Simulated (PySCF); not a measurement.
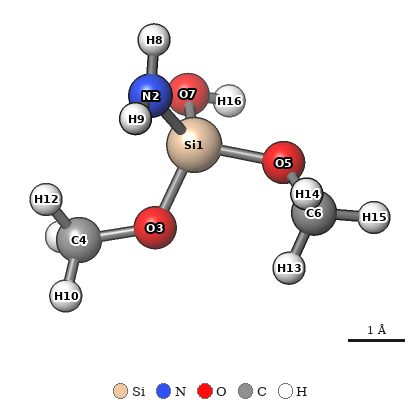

**Figure 1.** The structure as given in the input (ball-and-stick view, seen at a tilt; atoms are numbered from 1 in the order of the input). Bond lengths as drawn: C–H 1.10 to 1.11 Å, C–O 1.40 Å, H–N 1.01 Å, H–O 0.96 Å, N–Si 1.70 Å and O–Si 1.65 Å.

**NMR shielding calculation of C₂H₉NO₃Si**

- system: C₂H₉NO₃Si, SMILES CO[Si](N)(O)OC
- method: GIAO PBE0/pcSseg-1 NMR shielding, non-relativistic, gas phase (PySCF 2.14.0)

The geometry comes from this level: PBE0-D3(BJ)/def2-SVP. Figures and captions count atoms from 1; the log counts them from 0 in places.

**Input file**
```
{"job": {"kind": "nmr", "xc": "PBE0", "basis": "pcSseg-1"}, "charge": 0, "multiplicity": 1}
Si     0.040520    -0.753144     0.032059
N     -1.049735    -0.828952     1.340654
O      0.867993     0.673473     0.154557
C      1.547274     1.099883     1.302943
O     -0.563105    -0.742128    -1.506844
C     -1.233192     0.333017    -2.098798
O      0.950341    -2.125312     0.119077
H     -1.463410    -1.704897     1.632238
H     -1.575690    -0.024368     1.654619
H      1.663956     2.194324     1.267060
H      2.553609     0.649904     1.363383
H      1.003395     0.836788     2.227753
H     -0.640507     1.262836    -2.046811
H     -2.211105     0.521699    -1.617386
H     -1.420565     0.098250    -3.158007
H      1.246269    -2.442521    -0.739352
```

The first line tells a small driver script what to run in PySCF; the rest is the geometry in Å.

Command:
```bash
OMP_NUM_THREADS=1 python <driver script> task.json out
```

**The program's output**
```
coarse grid: 13696 points
cycle   1  E = -650.8532276476  dE =  8.631e-01  |g| = 1.088e+00  |ddm| = 3.485e+00
cycle   2  E = -650.6627027634  dE =  1.905e-01  |g| = 1.507e+00  |ddm| = 1.659e+00
cycle   3  E = -651.0613290099  dE = -3.986e-01  |g| = 8.946e-02  |ddm| = 1.040e+00
cycle   4  E = -651.0623165678  dE = -9.876e-04  |g| = 5.129e-02  |ddm| = 7.691e-02
cycle   5  E = -651.0628224352  dE = -5.059e-04  |g| = 8.138e-03  |ddm| = 3.432e-02
cycle   6  E = -651.0628333361  dE = -1.090e-05  |g| = 3.093e-03  |ddm| = 6.796e-03
cycle   7  E = -651.0628351922  dE = -1.856e-06  |g| = 6.191e-04  |ddm| = 2.331e-03
final grid: 127312 points
cycle   8  E = -651.1300970250  dE = -2.005e-05  |g| = 1.322e-02  |ddm| = 1.828e-02
cycle   9  E = -651.1300653211  dE =  3.170e-05  |g| = 1.879e-02  |ddm| = 1.703e-02
cycle  10  E = -651.1301286626  dE = -6.334e-05  |g| = 1.181e-03  |ddm| = 1.051e-02
cycle  11  E = -651.1301289710  dE = -3.084e-07  |g| = 1.716e-04  |ddm| = 9.671e-04
cycle  12  E = -651.1301289754  dE = -4.363e-09  |g| = 9.754e-05  |ddm| = 1.655e-04
cycle  13  E = -651.1301289769  dE = -1.524e-09  |g| = 2.399e-05  |ddm| = 6.509e-05
cycle  14  E = -651.1301289770  dE = -1.014e-10  |g| = 4.642e-06  |ddm| = 2.022e-05
```

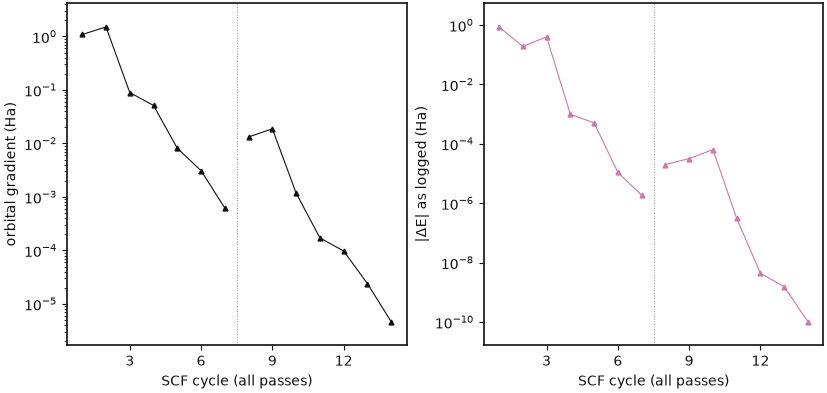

**Figure 2.** Convergence of the self-consistent field: orbital gradient and size of the energy change against the SCF cycle. The dotted line marks the change from a coarse to the final integration grid. The first 7 cycles use a coarse grid, the final grid takes over at cycle 8, and the field converges after 14 cycles in all.

```
converged SCF energy = -651.1301289770

GIAO shielding tensors (ppm)
atom      isotropic    diamagn.    paramagn.     s11        s22        s33       span
  0 Si     412.480     883.265    -470.785    395.316    406.999    435.127     39.811
  1 N      252.039     321.200     -69.161    214.740    264.778    276.599     61.858
  2 O      305.880     401.814     -95.934    237.776    322.729    357.135    119.359
  3 C      131.800     241.423    -109.623    104.620    107.161    183.618     78.998
  4 O      303.239     399.528     -96.289    241.477    312.457    355.783    114.307
  5 C      133.158     243.499    -110.342    106.656    109.247    183.570     76.914
  6 O      289.777     389.746     -99.970    261.020    277.192    331.118     70.098
  7 H       30.833      30.709       0.124     23.561     26.221     42.719     19.158
  8 H       30.955      33.206      -2.251     24.111     26.789     41.966     17.855
  9 H       27.733      28.268      -0.535     23.415     25.192     34.592     11.177
 10 H       27.553      27.877      -0.325     23.041     25.063     34.555     11.514
 11 H       27.544      29.159      -1.616     22.718     26.560     33.353     10.635
 12 H       27.625      30.499      -2.874     22.774     26.429     33.671     10.897
 13 H       27.831      29.732      -1.901     23.476     25.634     34.384     10.908
 14 H       27.774      27.831      -0.057     23.370     25.258     34.694     11.324
 15 H       29.901      31.959      -2.058     21.500     24.938     43.265     21.765
```

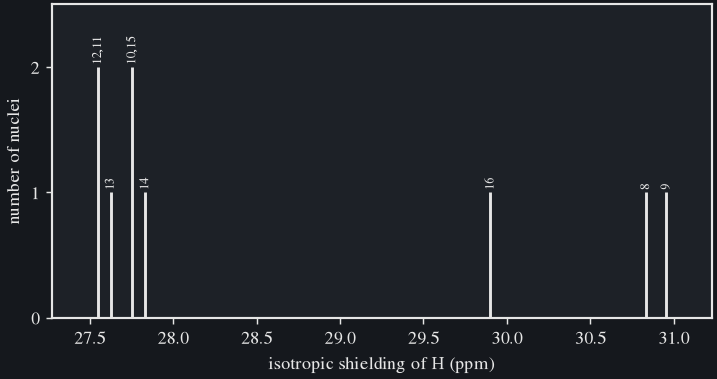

**Figure 3.** Isotropic shieldings of the hydrogen nuclei in this fixed geometry, labelled by atom number; shielding grows to the right, so chemical shift grows to the left. The least shielded is H12 (27.5 ppm), the most shielded H9 (31.0 ppm).

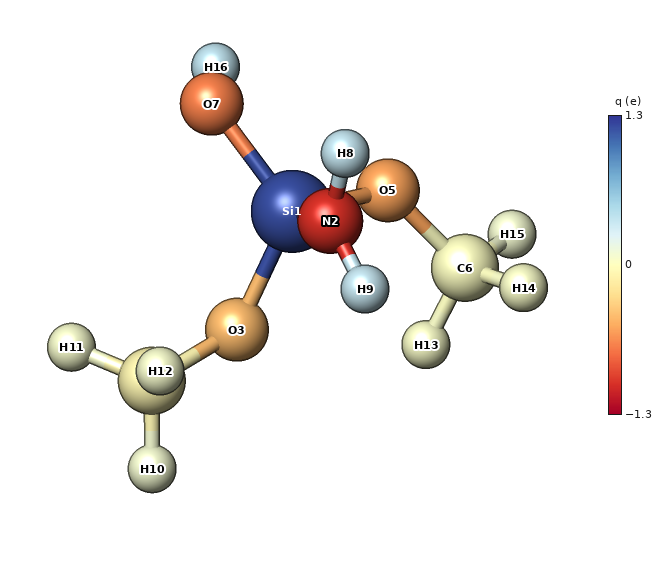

**Figure 4.** ESP-fitted charges, as the colour of each atom (ball-and-stick view, seen at a tilt; atoms are numbered from 1 in the order of the input). By element: Si +1.20, N −1.03, O −0.70 to −0.44, C −0.07 to +0.01 and H +0.04 to +0.41 e.

**Key numbers**

| quantity | value |
| --- | --- |
| outcome | converged |
| total energy | −651.130129 hartree |
| HOMO | −7.45 eV |
| LUMO | 1.02 eV |
| dipole moment | 1.56 D |
| isotropic shielding, Si | 412.5 ppm |
| isotropic shielding, N | 252.0 ppm |
| isotropic shielding, O | 289.8 to 305.9 ppm |
| isotropic shielding, C | 131.8 to 133.2 ppm |
| isotropic shielding, H | 27.5 to 31.0 ppm |
| hardware | 1 CPU thread, shared host |
| wall time | 34 s |
| peak memory | 0.93 GiB |

Hardware: one thread of Arm Neoverse N1. The machine was shared with other jobs.
